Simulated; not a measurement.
A series of calculations on MgC$_{18}$

Part 1: Relaxation

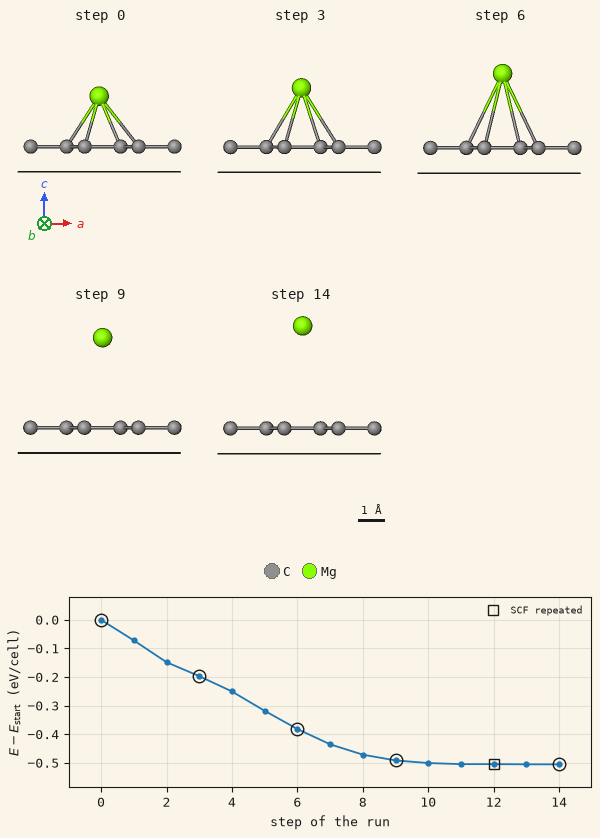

Frames of a relaxation of a slab of composition MgC₁₈, marked on the history of the run. A ball-and-stick model of the cell of the calculation, outlined in the plane, without the vacuum (origin shifted), seen along the b axis.

It is Mg on graphene monolayer, set down by a guess. The run was meant to prepare an end point of a later path (adatom hop) calculation, from a guessed geometry; whether the relaxed structure still is that end point isn't judged here.

All numbers below come from DFT PBE, scalar-relativistic, plane waves, PAW. Settings: plane-wave cutoff 420 eV; k-point mesh 2 × 2 × 1; occupations fermi dirac; smearing width 0.02 eV; no spin polarisation; atoms relaxed in a fixed cell; force threshold 0.03 eV/Å; at most 60 steps.

Describe the path.

The Mg atom moves most relative to the structure's centre: 2.00 Å at 13° to the normal (+c side). By element the largest moves are Mg 2.00 Å, C 0.11 Å. The lattice vectors keep their values. Among the contacts that change: C–Mg 2.234 → 4.304 Å, C–Mg 2.320 → 4.302 Å, C–Mg 2.415 → 4.298 Å, C–Mg 2.571 → 4.293 Å. Near contacts open: C–Mg (2.23 → 4.30 Å), C–Mg (2.32 → 4.30 Å), C–Mg (2.42 → 4.30 Å), C–Mg (2.57 → 4.29 Å). The energy falls by 0.505 eV per cell of the calculation in 13 accepted moves (14 points after the start). Largest force component: 0.94 eV/Å at the start, 0.006 eV/Å at the end. 1 step only repeated the SCF at the same geometry. From step 0 to 3: the Mg atom moves most (0.44 Å), energy −0.197 eV per cell of the calculation. From step 3 to 6: the Mg atom moves most (0.58 Å), energy −0.185 eV per cell of the calculation. From step 6 to 9: the Mg atom moves most (0.59 Å), energy −0.110 eV per cell of the calculation. From step 9 to 14: the Mg atom moves most (0.47 Å), energy −13.7 meV per cell of the calculation.

```csv
step,"E − E(0), meV/atom","largest force component, eV/Å",note
0,0.00,0.9396,
1,-3.78,0.6156,
2,-7.79,0.2666,
3,-10.35,0.2315,
4,-13.18,0.2989,
5,-16.73,0.3251,
6,-20.08,0.2855,
7,-22.89,0.2122,
8,-24.80,0.1311,
9,-25.85,0.1024,
10,-26.34,0.1536,
11,-26.54,0.0251,
12,-26.54,0.0241,"same geometry, SCF repeated"
13,-26.57,0.0109,
14,-26.58,0.0060,
```

Limits of the set-up: the periodic images lie only 7.4 Å apart, so the values are limited by the cell's size.

Part 2: Relaxation

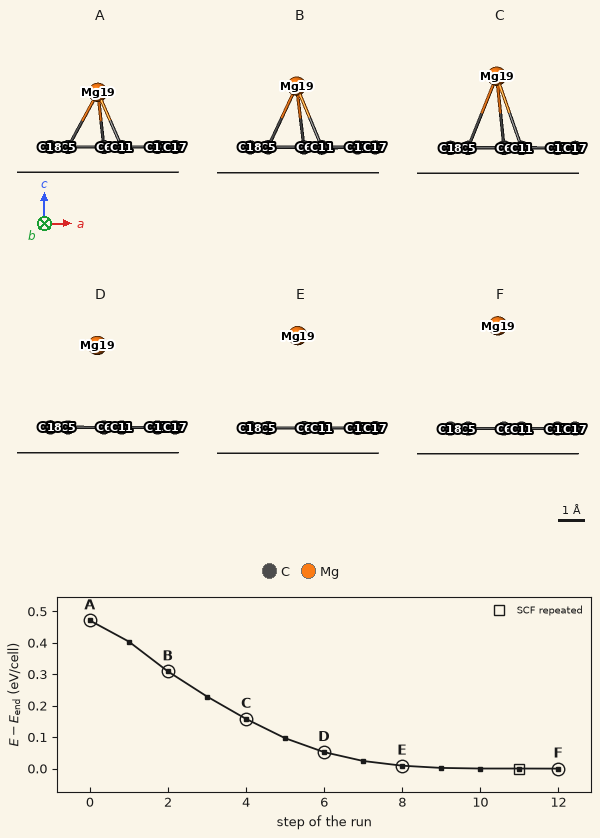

Frames of a relaxation of a slab of composition MgC$_{18}$, marked on the history of the run. Style: ball-and-stick. Shown: the cell of the calculation, outlined in the plane, without the vacuum (origin shifted), along the b axis.

It is Mg on graphene monolayer, set down by a guess. The run was meant to prepare an end point of a later path (adatom hop) calculation, from a guessed geometry; whether the relaxed structure still is that end point isn't judged here.

Method: DFT PBE, scalar-relativistic, plane waves, PAW. (plane-wave cutoff 420 eV; k-point mesh 2 × 2 × 1; occupations fermi dirac; smearing width 0.02 eV; no spin polarisation; atoms relaxed in a fixed cell; force threshold 0.03 eV/Å; at most 60 steps)

Describe the path.

Answer. After 11 accepted moves (12 points after the start) the energy has fallen by 0.471 eV per cell of the calculation. Largest force component: 0.86 eV/Å at the start, 0.0095 eV/Å at the end. 1 step only repeated the SCF at the same geometry. The largest move relative to the structure's centre is that of the Mg atom, 1.82 Å along the normal (+c). Largest moves by element: Mg 1.82 Å, C 0.10 Å. The cell doesn't change. Near-neighbour distances that change, for instance: C–Mg 2.231 → 4.128 Å, C–Mg 2.516 → 4.287 Å, C–C 1.424 → 1.411 Å. Near contacts open: C–Mg (2.23 → 4.13 Å), C–Mg (2.52 → 4.29 Å). The run took 53 s on 1 thread of AMD EPYC 7B13 (Zen 3) (shared host), peak memory 0.72 GiB. From step 0 to 2: the Mg atom moves most (0.27 Å), energy −0.162 eV per cell of the calculation. From step 2 to 4: the Mg atom moves most (0.40 Å), energy −0.151 eV per cell of the calculation. From step 4 to 6: the Mg atom moves most (0.39 Å), energy −0.106 eV per cell of the calculation. From step 6 to 8: the Mg atom moves most (0.39 Å), energy −43.1 meV per cell of the calculation. From step 8 to 12: the Mg atom moves most (0.39 Å), energy −9.3 meV per cell of the calculation.

Limits of the set-up: the periodic images lie only 7.4 Å apart, so the values are limited by the cell's size.

Part 3: Path

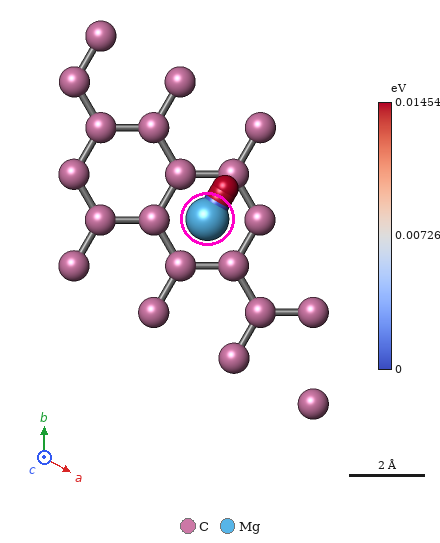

NEB run on Mg on graphene monolayer (19 atoms in the cell). Images are numbered from 0 (start) to 6 (end). The start is drawn whole; smaller spheres mark the moving atoms (Mg) in the later images, joined by lines and coloured by the energy of the image relative to the start. Style: ball-and-stick. Shown: the simulation cell, with the vacuum cut short (origin moved), along the c axis. The moving atom is ringed, with any periodic copies. Bonds to atoms that aren't drawn are left out.

Theory: DFT PBE, scalar-relativistic, plane waves, PAW.

The input:
```yaml
crystal:
  lattice:
    - [7.398, 0.0, 0.0]
    - [-3.699, 6.406856, 0.0]
    - [0.0, 0.0, 13.0]
  atoms:
    - { symbol: C, position: [-0.00054377, -0.00447402, 0.06860902] }
    - { symbol: C, position: [0.22037408, 0.10598536, 0.06861309] }
    - { symbol: C, position: [-0.00255213, 0.32890085, 0.06860718] }
    - { symbol: C, position: [0.22238181, 0.44136725, 0.06861343] }
    - { symbol: C, position: [-0.0005013, 0.66423205, 0.06863254] }
    - { symbol: C, position: [0.22032948, 0.77464719, 0.06861591] }
    - { symbol: C, position: [0.33079097, -0.00443358, 0.06860694] }
    - { symbol: C, position: [0.55572746, 0.10803572, 0.06858048] }
    - { symbol: C, position: [0.33284314, 0.33092359, 0.06857317] }
    - { symbol: C, position: [0.55366352, 0.44132491, 0.06861516] }
    - { symbol: C, position: [0.3327969, 0.66218211, 0.06857969] }
    - { symbol: C, position: [0.55370012, 0.77263971, 0.06860018] }
    - { symbol: C, position: [0.66616984, -0.00242222, 0.06861403] }
    - { symbol: C, position: [0.88698797, 0.10799552, 0.0685779] }
    - { symbol: C, position: [0.66613282, 0.32885812, 0.06860363] }
    - { symbol: C, position: [0.88703271, 0.43930109, 0.06857384] }
    - { symbol: C, position: [0.66410543, 0.66222329, 0.06858154] }
    - { symbol: C, position: [0.88903937, 0.77468912, 0.06860819] }
    - { symbol: Mg, position: [0.11128766, 0.88949785, 0.38057908] }
basis:
  ecutwfc: 420.0
kpoints:
  mp_grid: { grid: [2, 2, 1] }
hamiltonian:
  xc: pbe
scf:
  occupations: { method: fermi_dirac, width: 0.02 }
  lower_state_search: "off"
neb:
  images: 5
  f_tol: 0.03
  initial_path: linear
  max_iterations: 62
  optimiser: lbfgs
  spring: 10.0
  final_atoms:
    - { symbol: C, position: [-0.0005025, -0.0009733, 0.06910647] }
    - { symbol: C, position: [0.2227194, 0.11210547, 0.06905371] }
    - { symbol: C, position: [-0.00049969, 0.33235155, 0.06918209] }
    - { symbol: C, position: [0.22270643, 0.44542124, 0.06916668] }
    - { symbol: C, position: [-0.00049324, 0.66568019, 0.06920329] }
    - { symbol: C, position: [0.22271054, 0.77874967, 0.06916821] }
    - { symbol: C, position: [0.33286253, -0.0009733, 0.06910647] }
    - { symbol: C, position: [0.55606052, 0.11209483, 0.06913158] }
    - { symbol: C, position: [0.33284725, 0.33236117, 0.06913523] }
    - { symbol: C, position: [0.55604814, 0.44542124, 0.06916668] }
    - { symbol: C, position: [0.33284061, 0.66567951, 0.06917692] }
    - { symbol: C, position: [0.55604293, 0.77875254, 0.06918365] }
    - { symbol: C, position: [0.66618333, -0.00096668, 0.06916047] }
    - { symbol: C, position: [0.88936765, 0.11209483, 0.06913158] }
    - { symbol: C, position: [0.66618458, 0.33235155, 0.06918209] }
    - { symbol: C, position: [0.88937363, 0.44541392, 0.06923816] }
    - { symbol: C, position: [0.66617223, 0.66567951, 0.06917692] }
    - { symbol: C, position: [0.88937246, 0.77874967, 0.06916821] }
    - { symbol: Mg, position: [0.18518835, 1.03704336, 0.38439242] }
  order_check: true
```

Run as
```bash
dft run input.yaml --threads 1 --pin off --max-ram 3072MiB --backend cpu --events-out ev --progress --plain --runs-dir out
```

Q: Describe the path and its energy.

A: The Mg atom travels furthest, 0.95 Å from end to end, on a straight line. No barrier shows: the energy is highest at the end, and the end lies 0.015 eV above the start. The band converged in 6 iterations. The largest component of the band force went from 0.34 to 0.03 eV/Å.

Limits of the set-up: the periodic images lie only 7.4 Å apart, so the values are limited by the cell's size.
